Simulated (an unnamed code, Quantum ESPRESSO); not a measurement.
# Au (Gold): phonons and their coupling to the electrons

How strong is the electron-phonon coupling in Au (Gold)?

Calculated with Quantum ESPRESSO 7.5; DFT PBE, scalar-relativistic, plane waves, PseudoDojo norm-conserving pseudopotentials.

The database entry behind the starting cell differs from later determinations by our own check (0.1 to 0.3 % short, probably kX units), so it need not match the best structure at ambient conditions.

**1. Starting point**

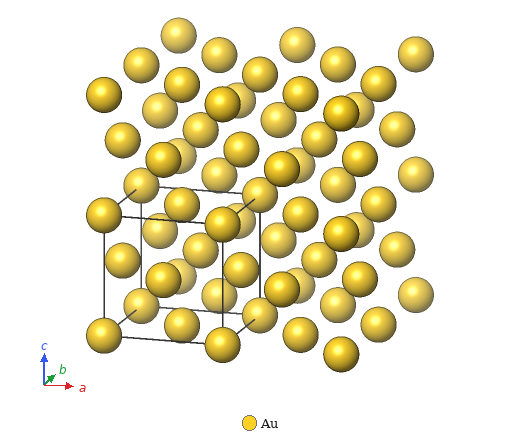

Start, viewed slightly off an axis; gold yellow. 2×2×2 cells are drawn. This picture shows the conventional cell, with its axes. Some periodic images of atoms are drawn too.

As a file:

```cif
data_structure
_symmetry_space_group_name_H-M 'P 1'
_symmetry_Int_Tables_number 1
_cell_length_a 2.8779
_cell_length_b 2.8779
_cell_length_c 2.8779
_cell_angle_alpha 60.000
_cell_angle_beta 60.000
_cell_angle_gamma 60.000
_cell_volume 16.85
loop_
_atom_site_label
_atom_site_type_symbol
_atom_site_fract_x
_atom_site_fract_y
_atom_site_fract_z
_atom_site_occupancy
Au1 Au 0.00000 0.00000 0.00000 1
```

**2. A first look**

Before anything dear is run, a loose run with smearing shows whether this is a metal and how far the cell is from rest.

The input, probe.in:

```
 &control
    calculation='scf',
    prefix='x',
    outdir='./tmp',
    pseudo_dir='./pseudo',
    tprnfor=.true.,
    tstress=.true.,
    verbosity='high',
 /
 &system
    ibrav=0,
    nat=1,
    ntyp=1,
    ecutwfc=76.0,
    occupations='smearing',
    smearing='gaussian',
    degauss=0.01,
 /
 &electrons
    conv_thr=1.0d-07,
    mixing_beta=0.7,
    electron_maxstep=100,
 /
ATOMIC_SPECIES
 Au    196.9666  Au.upf
CELL_PARAMETERS angstrom
     0.000000000    2.035000000    2.035000000
     2.035000000    0.000000000    2.035000000
     2.035000000    2.035000000    0.000000000
ATOMIC_POSITIONS crystal
 Au     0.000000000   0.000000000   0.000000000
K_POINTS automatic
 8 8 8 0 0 0
```

Run with:

```
> OMP_NUM_THREADS=1 mpirun -n 4 pw.x -nk 4 -in probe.in > probe.out
```

The log of the run:

```text
[banners, grids, parts of the stress and lines that vanish by symmetry left out]
Program PWSCF v.7.5
     Message from routine setup:
     using ibrav=0 with symmetry is DISCOURAGED, use correct ibrav instead
[...]
kinetic-energy cutoff     =      76.0000  Ry
     charge density cutoff     =     304.0000  Ry
     scf convergence threshold =      1.0E-07
[...]
Exchange-correlation= PBE
                           (   1   4   3   4   0   0   0)
[...]
48 Sym. Ops., with inversion, found
[...]
(     0          1          0      )
                  (     0          0          1      )
[...]
( -0.0000000  1.0000000  0.0000000 )
                  ( -0.0000000  0.0000000  1.0000000 )
[...]
(     1          0         -1      )
                  (     0          0         -1      )
[...]
(  1.0000000 -0.0000000 -0.0000000 )
                  (  0.0000000 -1.0000000 -0.0000000 )
[...]
(    -1          1          0      )
                  (     0          1         -1      )
[...]
( -1.0000000  0.0000000 -0.0000000 )
                  ( -0.0000000  1.0000000 -0.0000000 )
[...]
number of k points=    29  Gaussian smearing, width (Ry)=  0.0100
[...]
End of self-consistent calculation
[...]
the Fermi energy is    20.9811 ev
!    total energy              =    -296.39406962 Ry
[...]
convergence has been achieved in   6 iterations
[...]
atom    1 type  1   force =     0.00000000    0.00000000    0.00000000
[...]
Total force =     0.000000     Total SCF correction =     0.000000
[...]
total   stress  (Ry/bohr**3)                   (kbar)     P=      113.50
[...]
XML data file, charge density, pseudopotentials, collected wavefunctions

   JOB DONE.
```

Run time: 1.8 s. Hardware: 4 MPI ranks of Arm Neoverse V2, shared host.

Read from the output:

- volume per atom: 16.85 Å³
- pressure: 11.35 GPa
- gap on the k-mesh: 0 eV

No gap opens on this mesh, so smearing is kept; the start stands at 11 GPa.

**3. Relaxing the cell and atoms**

The relaxation runs at a cutoff a fifth above that of the response, since stress converges more slowly with the basis than frequencies do. Forces and stress are brought to rest with tight thresholds.

The input, relax.in:

```
 &control
    calculation='vc-relax',
    prefix='x',
    outdir='./tmp',
    pseudo_dir='./pseudo',
    tprnfor=.true.,
    tstress=.true.,
    forc_conv_thr=2.0d-05,
    etot_conv_thr=1.0d-07,
    nstep=40,
 /
 &system
    ibrav=0,
    nat=1,
    ntyp=1,
    ecutwfc=91,
    occupations='smearing',
    smearing='mv',
    degauss=0.02,
 /
 &electrons
    conv_thr=1.0d-11,
    mixing_beta=0.7,
    electron_maxstep=100,
 /
 &ions
 /
 &cell
    press_conv_thr=0.2,
 /
ATOMIC_SPECIES
 Au    196.9666  Au.upf
CELL_PARAMETERS angstrom
     0.000000000    2.035000000    2.035000000
     2.035000000    0.000000000    2.035000000
     2.035000000    2.035000000    0.000000000
ATOMIC_POSITIONS crystal
 Au     0.000000000   0.000000000   0.000000000
K_POINTS automatic
 16 16 16 0 0 0
```

Run with:

```
> OMP_NUM_THREADS=1 mpirun -n 4 pw.x -nk 4 -in relax.in > relax.out
```

The log of the run:

```text
[banners, grids, parts of the stress and lines that vanish by symmetry left out]
[banner, memory and clock lines left out]
Program PWSCF v.7.5

[...]
kinetic-energy cutoff     =      91.0000  Ry
     charge density cutoff     =     364.0000  Ry
     scf convergence threshold =      1.0E-11
[...]
energy convergence thresh.=      1.0E-07
     force convergence thresh. =      2.0E-05
     press convergence thresh. =      2.0E-01
     Exchange-correlation= PBE
                           (   1   4   3   4   0   0   0)
[...]
48 Sym. Ops., with inversion, found
[...]
number of k points=   145  Marzari-Vanderbilt smearing, width (Ry)=  0.0200
[...]
End of self-consistent calculation
[...]
the Fermi energy is    20.9870 ev
!    total energy              =    -296.39679935 Ry
[...]
convergence has been achieved in   8 iterations
[...]
atom    1 type  1   force =     0.00000000    0.00000000    0.00000000
     Total force =     0.000000     Total SCF correction =     0.000000
[...]
total   stress  (Ry/bohr**3)                   (kbar)     P=      103.33
[...]
number of bfgs steps    =   0
[...]
CELL_PARAMETERS (angstrom)
[...]
ATOMIC_POSITIONS (crystal)
Au               0.0000000000        0.0000000000        0.0000000000
[...]
New effective cutoffs (rho, wfc):  350.63   87.88
[...]
End of self-consistent calculation
[...]
the Fermi energy is    19.5303 ev
!    total energy              =    -296.39909471 Ry
[...]
convergence has been achieved in   6 iterations
[...]
atom    1 type  1   force =     0.00000000    0.00000000    0.00000000
     Total force =     0.000000     Total SCF correction =     0.000000
[...]
total   stress  (Ry/bohr**3)                   (kbar)     P=       12.68
[...]
number of bfgs steps    =   1
[...]
CELL_PARAMETERS (angstrom)
[...]
ATOMIC_POSITIONS (crystal)
Au               0.0000000000        0.0000000000        0.0000000000
[...]
New effective cutoffs (rho, wfc):  348.88   87.44
[...]
End of self-consistent calculation
[...]
the Fermi energy is    19.3282 ev
!    total energy              =    -296.39913892 Ry
[...]
convergence has been achieved in   6 iterations
[...]
atom    1 type  1   force =     0.00000000    0.00000000    0.00000000
     Total force =     0.000000     Total SCF correction =     0.000000
[...]
total   stress  (Ry/bohr**3)                   (kbar)     P=        1.77
[...]
number of bfgs steps    =   2
[...]
CELL_PARAMETERS (angstrom)
[...]
ATOMIC_POSITIONS (crystal)
Au               0.0000000000        0.0000000000        0.0000000000
[...]
New effective cutoffs (rho, wfc):  348.59   87.37
[...]
End of self-consistent calculation
[...]
the Fermi energy is    19.2955 ev
!    total energy              =    -296.39913982 Ry
[...]
convergence has been achieved in   5 iterations
[...]
atom    1 type  1   force =     0.00000000    0.00000000    0.00000000
     Total force =     0.000000     Total SCF correction =     0.000000
[...]
total   stress  (Ry/bohr**3)                   (kbar)     P=        0.04
[...]
number of bfgs steps    =   3
[...]
small trust_radius: resetting bfgs history
[...]
CELL_PARAMETERS (angstrom)
[...]
ATOMIC_POSITIONS (crystal)
Au               0.0000000000        0.0000000000        0.0000000000
[...]
New effective cutoffs (rho, wfc):  348.59   87.37
[...]
End of self-consistent calculation
[...]
the Fermi energy is    19.2950 ev
!    total energy              =    -296.39913982 Ry
[...]
convergence has been achieved in   3 iterations
[...]
atom    1 type  1   force =     0.00000000    0.00000000    0.00000000
     Total force =     0.000000     Total SCF correction =     0.000000
[...]
total   stress  (Ry/bohr**3)                   (kbar)     P=        0.01
[...]
bfgs converged in   5 scf cycles and   4 bfgs steps
[...]
End of BFGS Geometry Optimization
     Final enthalpy           =    -296.3991398241 Ry
     File ./tmp/x.bfgs deleted, as requested
[...]
CELL_PARAMETERS (angstrom)
[...]
ATOMIC_POSITIONS (crystal)
Au               0.0000000000        0.0000000000        0.0000000000
[...]
Final scf calculation at the relaxed structure.
[...]
kinetic-energy cutoff     =      91.0000  Ry
     charge density cutoff     =     364.0000  Ry
     scf convergence threshold =      1.0E-13
[...]
press convergence thresh. =      2.0E-01
     Exchange-correlation= PBE
                           (   1   4   3   4   0   0   0)
[...]
48 Sym. Ops., with inversion, found
[...]
number of k points=   145  Marzari-Vanderbilt smearing, width (Ry)=  0.0200
[...]
c_bands:  1 eigenvalues not converged
[...]
End of self-consistent calculation
[...]
the Fermi energy is    19.2950 ev
!    total energy              =    -296.39914801 Ry
[...]
convergence has been achieved in   9 iterations
[...]
atom    1 type  1   force =     0.00000000    0.00000000    0.00000000
     Total force =     0.000000     Total SCF correction =     0.000000
[...]
total   stress  (Ry/bohr**3)                   (kbar)     P=        0.04
[...]
XML data file, charge density, pseudopotentials, collected wavefunctions
```

It took 52 s on 4 MPI ranks; 3.5 min of CPU time.

Relaxation path:

```tsv
step	energy less that of the first step (eV)	largest force (eV/Å)	pressure (GPa)	volume (Å³)
1	0.0000	0.0000	10.33	16.85
2	-0.0312	0.0000	1.27	17.76
3	-0.0318	0.0000	0.18	17.89
4	-0.0318	0.0000	0.00	17.91
5	-0.0318	0.0000	0.00	17.91
6	-0.0320	0.0000	0.00	17.91
```

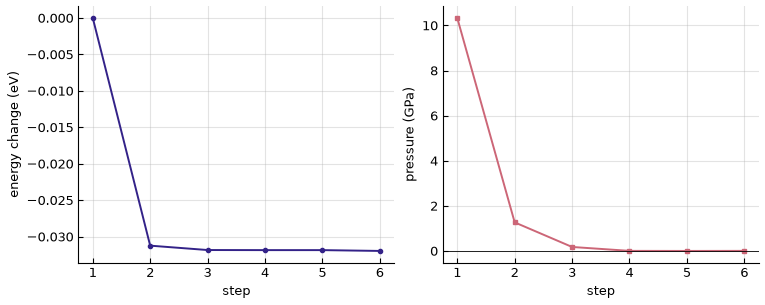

Energy and pressure along the relaxation.

```tsv
conventional cell, symmetrised	before	after	change
a (Å)	4.070	4.154	+2.1 %
b (Å)	4.070	4.154	+2.1 %
c (Å)	4.070	4.154	+2.1 %
volume (Å³/atom)	16.85	17.91	+6.3 %
```

The relaxed structure:

```cif
data_structure
_symmetry_space_group_name_H-M 'P 1'
_symmetry_Int_Tables_number 1
_cell_length_a 2.9370
_cell_length_b 2.9370
_cell_length_c 2.9370
_cell_angle_alpha 60.000
_cell_angle_beta 60.000
_cell_angle_gamma 60.000
_cell_volume 17.91
loop_
_atom_site_label
_atom_site_type_symbol
_atom_site_fract_x
_atom_site_fract_y
_atom_site_fract_z
_atom_site_occupancy
Au1 Au 0.00000 0.00000 0.00000 1
```

The last row of the table of steps is pw.x's closing run on a basis chosen anew for the final cell, so its energy can jump.

This step gave:

| Item | Value |
| --- | --- |
| volume per atom | 17.91 Å³ |
| pressure | 0.004 GPa |

The volume changes by +6.3 % from the cell with which this run began.

**4. Self-consistent run for the response**

The response is built on this ground state, so it is converged far tighter than an energy would need. Smearing stays on, as the first look found no gap above 0.3 eV.

The input, scf.in:

```
 &control
    calculation='scf',
    prefix='x',
    outdir='./tmp',
    pseudo_dir='./pseudo',
    tprnfor=.true.,
    tstress=.true.,
 /
 &system
    ibrav=0,
    nat=1,
    ntyp=1,
    ecutwfc=76.0,
    occupations='smearing',
    smearing='mv',
    degauss=0.02,
 /
 &electrons
    conv_thr=1.0d-12,
    mixing_beta=0.7,
    electron_maxstep=100,
 /
ATOMIC_SPECIES
 Au    196.9666  Au.upf
CELL_PARAMETERS angstrom
     0.000000000    2.076799508    2.076799508
     2.076799508    0.000000000    2.076799508
     2.076799508    2.076799508    0.000000000
ATOMIC_POSITIONS crystal
 Au     0.000000000   0.000000000   0.000000000
K_POINTS automatic
 16 16 16 0 0 0
```

Run with:

```
> OMP_NUM_THREADS=1 mpirun -n 4 pw.x -nk 4 -in scf.in > scf.out
```

The log of the run:

```text
[banners, grids, parts of the stress and lines that vanish by symmetry left out]
[banner, memory and clock lines left out]
Program PWSCF v.7.5

[...]
kinetic-energy cutoff     =      76.0000  Ry
     charge density cutoff     =     304.0000  Ry
     scf convergence threshold =      1.0E-12
[...]
Exchange-correlation= PBE
                           (   1   4   3   4   0   0   0)
[...]
48 Sym. Ops., with inversion, found
[...]
number of k points=   145  Marzari-Vanderbilt smearing, width (Ry)=  0.0200
[...]
End of self-consistent calculation
[...]
the Fermi energy is    19.2950 ev
!    total energy              =    -296.39912132 Ry
[...]
convergence has been achieved in   9 iterations
[...]
atom    1 type  1   force =     0.00000000    0.00000000    0.00000000
     Total force =     0.000000     Total SCF correction =     0.000000
[...]
total   stress  (Ry/bohr**3)                   (kbar)     P=        0.03
[...]
XML data file, charge density, pseudopotentials, collected wavefunctions
```

Elapsed: 7.1 s, on 4 MPI ranks.

Read from the output:

* pressure: 0.003000 GPa

The cell stands at 0.0030 GPa, close enough for phonons.

**5. Levels on a dense mesh**

The coupling is a sum over pairs of states at the Fermi level and needs a much denser mesh than the density does.

scf_fit.in, as its differences from scf.in of step 4:

```diff
@@ -16,5 +16,6 @@
     degauss=0.02,
+    la2F=.true.,
  /
  &electrons
-    conv_thr=1.0d-12,
+    conv_thr=1.0d-10,
     mixing_beta=0.7,
@@ -31,2 +32,2 @@
 K_POINTS automatic
- 16 16 16 0 0 0
+ 32 32 32 0 0 0
```

Run with:

```
> OMP_NUM_THREADS=1 mpirun -n 4 pw.x -nk 4 -in scf_fit.in > scf_fit.out
```

The log of the run:

```text
[banners, grids, parts of the stress and lines that vanish by symmetry left out]
[banner, memory and clock lines left out]
Program PWSCF v.7.5

[...]
kinetic-energy cutoff     =      76.0000  Ry
     charge density cutoff     =     304.0000  Ry
     scf convergence threshold =      1.0E-10
[...]
Exchange-correlation= PBE
                           (   1   4   3   4   0   0   0)
[...]
48 Sym. Ops., with inversion, found
[...]
number of k points=   897  Marzari-Vanderbilt smearing, width (Ry)=  0.0200
[...]
End of self-consistent calculation
[...]
the Fermi energy is    19.3562 ev
!    total energy              =    -296.39921674 Ry
[...]
convergence has been achieved in   7 iterations
[...]
atom    1 type  1   force =     0.00000000    0.00000000    0.00000000
     Total force =     0.000000     Total SCF correction =     0.000000
[...]
total   stress  (Ry/bohr**3)                   (kbar)     P=        0.37
[...]
XML data file, charge density, pseudopotentials, collected wavefunctions
```

Wall time 32 s (4 MPI ranks); 2.1 min of CPU time.

Read from the output:

```yaml
pressure: 0.037 GPa
```

**6. Self-consistent run for the response**

The run on the dense mesh left its levels for the electron-phonon sums; ph.x needs the ground state on the coarse mesh, so pw.x runs once more in the same folder.

scf.in is that of step 4.

Run with:

```
> OMP_NUM_THREADS=1 mpirun -n 4 pw.x -nk 4 -in scf.in > scf.out
```

The log of the run:

```text
[banners, grids, parts of the stress and lines that vanish by symmetry left out]
[banner, memory and clock lines left out]
Program PWSCF v.7.5

[...]
kinetic-energy cutoff     =      76.0000  Ry
     charge density cutoff     =     304.0000  Ry
     scf convergence threshold =      1.0E-12
[...]
Exchange-correlation= PBE
                           (   1   4   3   4   0   0   0)
[...]
48 Sym. Ops., with inversion, found
[...]
number of k points=   145  Marzari-Vanderbilt smearing, width (Ry)=  0.0200
[...]
End of self-consistent calculation
[...]
the Fermi energy is    19.2950 ev
!    total energy              =    -296.39912132 Ry
[...]
convergence has been achieved in   9 iterations
[...]
atom    1 type  1   force =     0.00000000    0.00000000    0.00000000
     Total force =     0.000000     Total SCF correction =     0.000000
[...]
total   stress  (Ry/bohr**3)                   (kbar)     P=        0.03
[...]
XML data file, charge density, pseudopotentials, collected wavefunctions
```

Wall time 7.1 s (4 MPI ranks).

Read from the output:

```yaml
pressure: 0.003000 GPa
```

[end of part 1 of 3]

[Host names and launcher messages were left out of these logs when they were recorded.]

[Logs are printed without paths, hosts, clocks, repeated set-up lines and the standing remarks that a program may print on its own settings, such as how far it seeks lower states.]

[Hosts, paths, dates, database ids (printed as entryN), source tags and the programs' standing remarks are cut or masked in the printed files.]
